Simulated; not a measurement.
## Single-point calculation of YbSn3

System: YbSn3 (P4mm, 4 atoms in the cell).
Method: DFT r2SCAN, scalar-relativistic, plane waves, PAW, no spin polarisation.

It belongs to a series of runs on one base structure; here: atom 3 (Sn) moved 0.02 A along z. Figures and captions count atoms from 1; the log counts them from 0 in places.

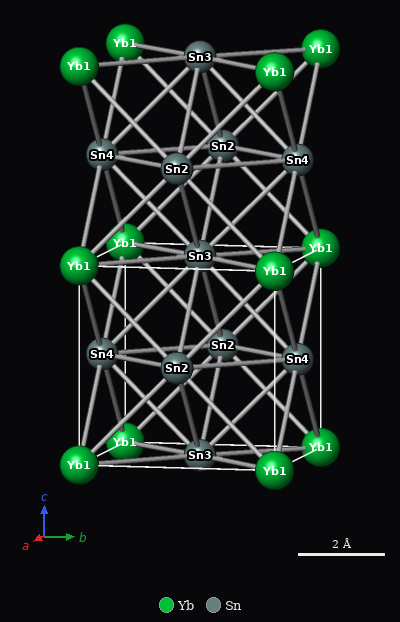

**Figure 1.** The structure (ball-and-stick view of the cell of the calculation, repeated 1 × 1 × 2, seen slightly off an axis; atoms are numbered from 1 in the order of the input). An atom can appear more than once, as a periodic image. Near neighbours in the periodic cell (some may lie outside the picture): Yb has 12 Sn at 3.31 Å; Sn has 8 Sn at 3.30 to 3.33 Å and 4 Yb at 3.31 Å.

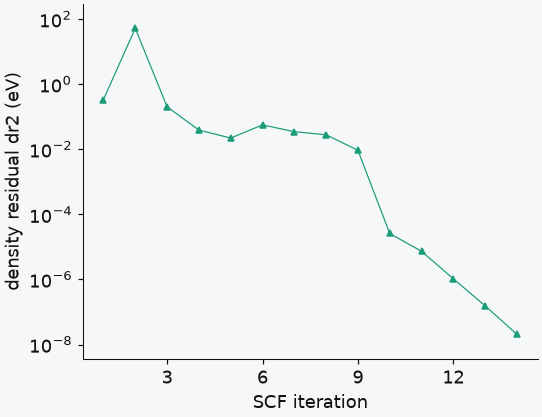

**Figure 2.** Convergence of the self-consistent field: density residual dr2 against the SCF iteration. The residual falls unevenly and jumps up by a factor of two or more 2 times on the way down.

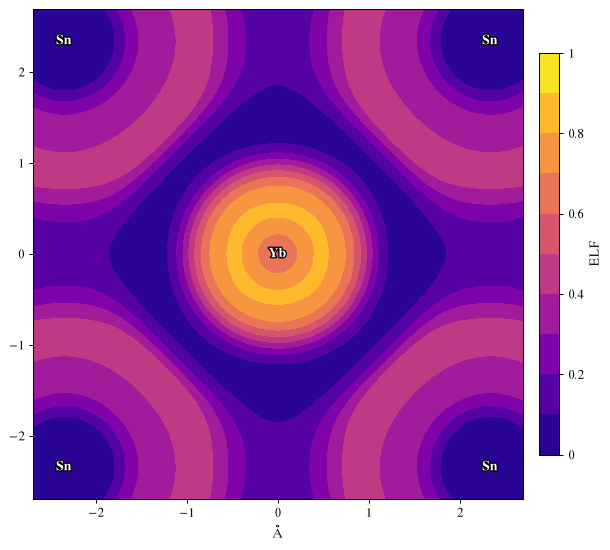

**Figure 3.** ELF on the (010) plane of the conventional cell. Yb–Sn (3.31 Å): the ELF is about 0.25 at the midpoint and 0.05 at its lowest between the atoms; no shared electron pair. The strong features right at Yb lie inside the PAW spheres (semicore, d or f shells) and say nothing about bonding. The fields are those of the smooth PAW valence density.

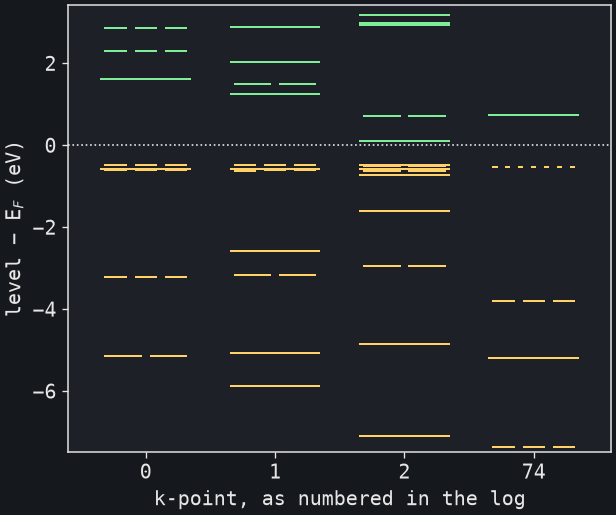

**Figure 4.** Kohn–Sham levels near the Fermi level (dotted) at the few k-points that the log prints; levels within 0.02 eV of each other stand side by side. The system is metallic on the full mesh.

These pictures come from the run below.

The input:
```yaml
crystal:
  lattice:
    - [4.6834880793, 0.0, 0.0]
    - [0.0, 4.6834880793, 0.0]
    - [0.0, 0.0, 4.6834880793]
  atoms:
    - { symbol: Yb, position: [0.0, 0.0, 0.0] }
    - { symbol: Sn, position: [0.0, 0.5, 0.5] }
    - { symbol: Sn, position: [0.5, 0.5, 0.0042703215] }
    - { symbol: Sn, position: [0.5, 0.0, 0.5] }
basis:
  ecutwfc: 500
  ecutrho_ratio: 4
kpoints:
  mp_grid: { grid: [8, 8, 8] }
hamiltonian:
  xc: r2scan
scf:
  occupations: { method: gaussian, width: 0.05 }
output:
  forces: true
  stress: true
  eigenvalues: true
  write_density: true
  write_potential: true
  elf: true
  volumetric_format: npy
```

Run as:
```bash
dft run input.yaml --threads 4 --pin off --max-ram 7168MiB --backend cpu --events-out ev --progress --plain --runs-dir out
```

The program's output:
```
Engine: dft, aarch64-unknown-linux-gnu
Pseudopotentials: kind: paw
Pseudopotential: Yb, paw, valence charge 24, recommended cutoff 500 eV (meta_gga), Yb.paw
Pseudopotential: Sn, paw, valence charge 14, recommended cutoff 500 eV (meta_gga), Sn.paw
Functional definition: r2SCAN
  parameter k0 = 0.174
  parameter k1 = 0.065
  parameter a1 = 4.9479
  exchange = r2scan_x(k0 = k0, k1 = k1, a1 = a1)
  correlation = r2scan_c
Crystal: 4 atoms, lattice volume = 102.733 Å³
Basis set: ecut = 500 eV, 2553 PW (Γ), exchange–correlation on 144×144×144 points (64 copies of the dense FFT grid, shifted against one another)
Bands: 40, of which v1, the nominal top of the filled ones, is band 33 counted from 1 (32 counted from 0)
Symmetry: 8 space group operations
Space group: P4mm (ITA 99), of the structure as read, at distance tolerance 4.7e-5 Å
k-points: 75 of 512 (time reversal used)
Non-local potential: Yb, projectors of the file, l = 0: 3, l = 1: 2, l = 2: 2, l = 3: 3
Non-local potential: Sn, projectors of the file, l = 0: 2, l = 1: 2, l = 2: 2, l = 3: 2
PAW form: soft (Blöchl's): semilocal exchange-correlation on the pseudo side does not see the compensation charge
PAW frozen core: Yb, regenerated for the run's functional (the file was generated under x = pbe(κ = 0.804, μ = 0.2195149727645171), c = pbe(β = 0.06672455060314922))
PAW frozen core: Sn, regenerated for the run's functional (the file was generated under x = pbe(κ = 0.804, μ = 0.2195149727645171), c = pbe(β = 0.06672455060314922))
PAW one-centre angular grid: Yb, 2702 points (default); XC on 160 Gauss nodes
PAW one-centre angular grid: Sn, 590 points (default); XC on 249 of its mesh's 2787 points in the sphere
Initial density: superposition of atomic densities (neutral atoms: chi_scale 0, normalization atom), corrected by the library's trained network
Initial wavefunctions: pseudopotential atomic-orbital guess
Functional: x = r2scan, c = r2scan; τ floored in thin density (d = 2e-4 eV/Å³)
SCF iter   1: F=—  HF=-31923.419027 eV  |F-HF|=—  |Δ(HF+E_count)|=         —  Δρ=1.95e-2  dr2=3.40e-1  dr2_τ=6.22e-3  ethr=1.77e-3  ⟨swp⟩=7.9  Hψ=13705  notcnv=0  defer=10
preconditioner: auto → Resta (q_TF=auto, 2.534 Å⁻¹)  ε∞=4.0  [insulator: Δε(μ)=0.135 eV  Ē_g=16.935 eV  σ=0.050 eV  W_gap=0.60  n_scr=26 (ndim 8)  ℏωp=29.3 eV  f_vac=0.000  D(μ)=1.72/eV (n_scr^D=6)  ε∞_Penn≈4.0]
SCF iter   2: F=—  HF=-31925.108071 eV  |F-HF|=—  |Δ(HF+E_count)|=    1.69e0  Δρ=2.23e-1  dr2=5.25e1  dr2_τ=1.72e-2  ethr=5.15e-4  ⟨swp⟩=5.4  Hψ=7788  notcnv=0  defer=226  recentre
preconditioner: auto → Kerker (q_TF=auto, 2.534 Å⁻¹)  [metal: Δε(μ)=0.010 eV  Ē_g=16.645 eV  σ=0.050 eV  W_gap=0.11  n_scr=26 (ndim 8)  ℏωp=29.3 eV  f_vac=0.000  D(μ)=24.28/eV (n_scr^D=460)]
SCF iter   3: F=—  HF=-31923.456469 eV  |F-HF|=—  |Δ(HF+E_count)|=    1.65e0  Δρ=1.53e-2  dr2=2.03e-1  dr2_τ=3.39e-3  ethr=5.15e-4  ⟨swp⟩=4.0  Hψ=7990  notcnv=0  defer=111
SCF iter   4: F=—  HF=-31923.427997 eV  |F-HF|=—  |Δ(HF+E_count)|=   2.85e-2  Δρ=6.90e-3  dr2=3.91e-2  dr2_τ=6.03e-4  ethr=3.07e-4  ⟨swp⟩=2.5  Hψ=4512  notcnv=0  defer=129
SCF iter   5: F=—  HF=-31923.426193 eV  |F-HF|=—  |Δ(HF+E_count)|=   1.80e-3  Δρ=4.14e-3  dr2=2.22e-2  dr2_τ=7.53e-5  ethr=5.93e-5  ⟨swp⟩=3.0  Hψ=5523  notcnv=0  defer=134
SCF iter   6: F=—  HF=-31923.429441 eV  |F-HF|=—  |Δ(HF+E_count)|=   3.25e-3  Δρ=7.10e-3  dr2=5.64e-2  dr2_τ=1.79e-5  ethr=3.36e-5  ⟨swp⟩=1.6  Hψ=3119  notcnv=0  defer=134  recentre
SCF iter   7: F=—  HF=-31923.427825 eV  |F-HF|=—  |Δ(HF+E_count)|=   1.62e-3  Δρ=5.62e-3  dr2=3.48e-2  dr2_τ=9.28e-6  ethr=3.36e-5  ⟨swp⟩=1.1  Hψ=2868  notcnv=0  defer=134
SCF iter   8: F=—  HF=-31923.427407 eV  |F-HF|=—  |Δ(HF+E_count)|=   4.18e-4  Δρ=5.16e-3  dr2=2.80e-2  dr2_τ=5.56e-6  ethr=3.36e-5  ⟨swp⟩=1.0  Hψ=2969  notcnv=0  defer=136
SCF iter   9: F=—  HF=-31923.425940 eV  |F-HF|=—  |Δ(HF+E_count)|=   1.47e-3  Δρ=2.88e-3  dr2=9.31e-3  dr2_τ=2.85e-6  ethr=3.36e-5  ⟨swp⟩=1.5  Hψ=2958  notcnv=0  defer=136
SCF iter  10: F=—  HF=-31923.425109 eV  |F-HF|=—  |Δ(HF+E_count)|=   8.31e-4  Δρ=1.13e-4  dr2=2.59e-5  dr2_τ=5.49e-7  ethr=1.41e-5  ⟨swp⟩=1.1  Hψ=3478  notcnv=0  defer=140
SCF iter  11: F=—  HF=-31923.425093 eV  |F-HF|=—  |Δ(HF+E_count)|=   1.55e-5  Δρ=1.03e-4  dr2=7.31e-6  dr2_τ=3.12e-7  ethr=3.93e-8  ⟨swp⟩=2.1  Hψ=5333  notcnv=0  defer=140
SCF iter  12: F=—  HF=-31923.425104 eV  |F-HF|=—  |Δ(HF+E_count)|=   1.04e-5  Δρ=3.09e-5  dr2=1.05e-6  dr2_τ=1.31e-7  ethr=1.11e-8  ⟨swp⟩=2.3  Hψ=5409  notcnv=0  defer=140
SCF iter  13: F=—  HF=-31923.425104 eV  |F-HF|=—  |Δ(HF+E_count)|=   3.27e-7  Δρ=1.15e-5  dr2=1.54e-7  dr2_τ=1.73e-9  ethr=1.59e-9  ⟨swp⟩=2.0  Hψ=3894  notcnv=0  defer=140
SCF iter  14: F=-31923.425104 eV  HF=-31923.425104 eV  |F-HF|=1.79e-8  |Δ(HF+E_count)|=   1.12e-7  Δρ=4.07e-6  dr2=2.05e-8  dr2_τ=2.06e-10  ethr=1.52e-10  ⟨swp⟩=16.6  Hψ=27634  notcnv=0
SCF 1 converged in 14 iterations: F = -31923.425104 eV  dr2 = 2.05e-8
  greatest PAW one-centre occupation: 0.996 electrons in one spin orbital (limit 2), on the Yb atom at site 0 (counted from 0), in its partial waves of l = 0
SCF converged after 14 iterations
Free energy (F): -31923.425104 eV
Harris-Foulkes:  -31923.425104 eV  (|F-HF|=1.79e-8)
Internal energy: -31923.422908 eV  (E = F + TS)
E sigma→0 (E₀):  -31923.424006 eV
Entropy (-TS):   -0.002196 eV (-0.549 meV/atom)
Fermi energy:    12.630452 eV
--- Per-component energies (eV) ---
  E_band       = -160.080488
  E_kinetic    = 918.655036
  E_local      = -8410.216228  (includes V_loc(G=0)·N_el)
  E_nonlocal   = 442.000716
  E_hartree    = 4183.965329
  E_xc         = -1287.654288
  E_vxc        = -547.027453  (∫ρ·V_xc dr)
  E_paw        = -19837.816216  (= ΣΔE_a)
  E_vpaw       = -965.877669  (= ΣTr[D̂ρ^β])
  E_aug_tail   = 0.000001  (compensation charges beyond the density's cutoff)
  E_vtau       = 34.463104  (kinetic-family band-sum trace: ∫τ·v_τ [+ j·A + Jᵃ·Aᵃ] dr)
  E_ewald      = -7935.412424
  E_core_change = 3.055166  (= ΣΔE_core)
  E_smearing   = -0.002196  (= −TS)
  E_closure    = 0.000000  (closes the sum)
  Σ components = -31923.425104   (vs F -31923.425104, Δ=0.00e0)
--- Forces (eV/Å), atoms counted from 1 ---
  atom   1  Yb     0.00000000     0.00000000    -0.01169916
  atom   2  Sn     0.00000000     0.00000000     0.01192278
  atom   3  Sn     0.00000000     0.00000000    -0.01214740
  atom   4  Sn    -0.00000000     0.00000000     0.01192278
  max |Σ_I F_I| component: 9.99e-7 eV/Å
--- Stress (GPa, compression-positive) ---
        0.004528       0.000000       0.000000
        0.000000       0.004528       0.000000
        0.000000       0.000000       0.004928
  P = ⅓ Tr σ = 0.0047 GPa (0.047 kbar)
--- Band table (eV; the first three rows and the last of 75) ---
  k-point 0: bands = ["-40.6267", "-12.3783", "-12.3783", "-12.3782", "-9.6601", "-9.6601", "-9.6601", "-9.6567", "-9.5226", "-9.5225", "-9.4727", "-9.4725", "-9.4712", "-9.4711", "-9.4711", "-9.3636", "-9.3635", "-9.3635", "-9.3465", "1.2784", "7.4854", "7.4857", "9.3999", "9.3999", "9.4008", "12.0190", "12.0190", "12.0190", "12.0582", "12.1383", "12.1383", "12.1383", "14.2369", "14.9363", "14.9363", "14.9368", "15.4790", "15.4797", "15.4797", "16.1108"]
  k-point 1: bands = ["-40.6267", "-12.3826", "-12.3793", "-12.3793", "-9.6586", "-9.6494", "-9.6494", "-9.6494", "-9.5212", "-9.5165", "-9.4775", "-9.4727", "-9.4725", "-9.4695", "-9.4695", "-9.3750", "-9.3750", "-9.3636", "-9.3518", "1.3995", "6.7502", "7.5615", "9.4727", "9.4727", "10.0399", "12.0045", "12.0152", "12.0152", "12.0574", "12.1345", "12.1345", "12.1387", "13.8856", "14.1267", "14.1267", "14.6559", "15.5159", "16.1313", "16.4875", "16.4875"]
  k-point 2: bands = ["-40.6266", "-12.3934", "-12.3820", "-12.3820", "-9.6549", "-9.6294", "-9.6187", "-9.6187", "-9.5186", "-9.5000", "-9.4915", "-9.4763", "-9.4718", "-9.4660", "-9.4660", "-9.4069", "-9.4069", "-9.3667", "-9.3636", "1.7560", "5.5413", "7.7714", "9.6695", "9.6695", "11.0247", "11.9102", "11.9916", "11.9916", "12.0554", "12.1234", "12.1234", "12.1478", "12.7266", "13.3299", "13.3299", "15.5739", "15.6107", "15.8155", "16.8299", "16.8299"]
  k-point 74: bands = ["-40.6262", "-12.3936", "-12.3936", "-12.3935", "-9.5966", "-9.5966", "-9.5965", "-9.5596", "-9.5575", "-9.5573", "-9.5573", "-9.4873", "-9.4872", "-9.4872", "-9.4450", "-9.4450", "-9.3638", "-9.3638", "-9.3637", "5.2710", "5.2717", "5.2717", "7.4317", "8.8257", "8.8261", "8.8261", "12.0863", "12.0863", "12.0863", "12.0880", "12.1012", "12.1012", "12.1012", "13.3783", "17.1672", "17.1673", "17.9770", "17.9770", "17.9773", "19.1877"]
```

Results in brief:

| quantity | value |
| --- | --- |
| outcome | converged |
| space group (tolerance 0.01 Å) | P4mm (99) |
| electrons treated | 66 |
| free energy | −31923.4251 eV |
| Fermi energy | 12.630 eV |
| gap on the k-point mesh | none (metallic) |
| pressure | 0.00 GPa |
| largest force (length of the vector) | 0.012 eV/Å |
| hardware | 4 threads of Arm Neoverse V1, 24 GiB of memory available, shared host |
| wall time | 35 s (CPU time 2.3 min) |
| peak memory | 0.75 GiB |
